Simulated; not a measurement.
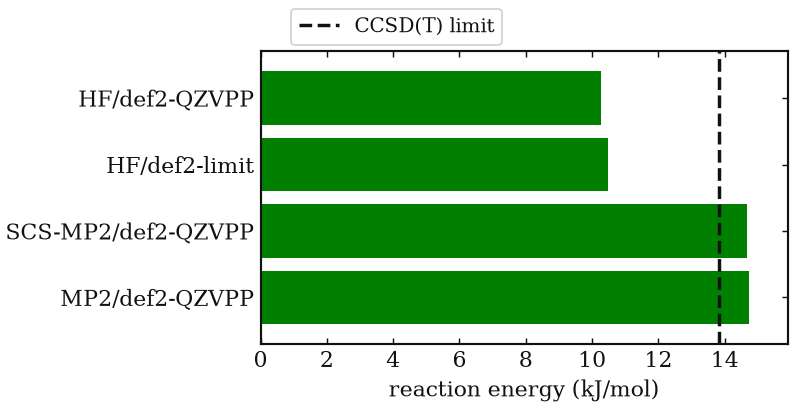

Electronic reaction energy of GaHBr₂ ([Br][GaH][Br]) + MgNH₂Br ([NH2][Mg][Br]) → GaNH₂Br₂ ([NH2][Ga]([Br])[Br]) + MgHBr ([MgH][Br]) (SMILES in brackets) at several levels (functionals in def2-TZVPP unless a basis is named), isolated molecules at PBE0-D4 triple-zeta geometries, minima by their frequencies, no zero-point or thermal terms. The line is frozen-core CCSD(T) at the basis limit (MP2 extrapolated from triple and quadruple zeta, plus CCSD(T) less MP2 in a smaller set). The distance of SCS-MP2/def2-QZVPP and MP2/def2-QZVPP to the limit includes basis error. The limit lies 4.8 kJ/mol from CCSD(T)/def2-TZVPP, so the line itself is uncertain by a part of that.

Question: Which level comes closest to the line (CCSD(T) limit), and which misses most?

Answer: Closest SCS-MP2/def2-QZVPP (14.7 kJ/mol) and MP2/def2-QZVPP (14.7 kJ/mol), against 13.8 kJ/mol; farthest HF/def2-QZVPP (10.3 kJ/mol).

Question: Give the values.

Answer:
```
             level  kJ/mol  less CCSD(T) limit
     HF/def2-QZVPP    10.3                −3.6
     HF/def2-limit    10.5                −3.3
SCS-MP2/def2-QZVPP    14.7                 0.9
    MP2/def2-QZVPP    14.7                 0.9
     CCSD(T) limit    13.8                 0.0
```

Caveats: no scalar relativity up to krypton; outer-core shells are correlated without core-valence functions, which makes the correlated values less sure.
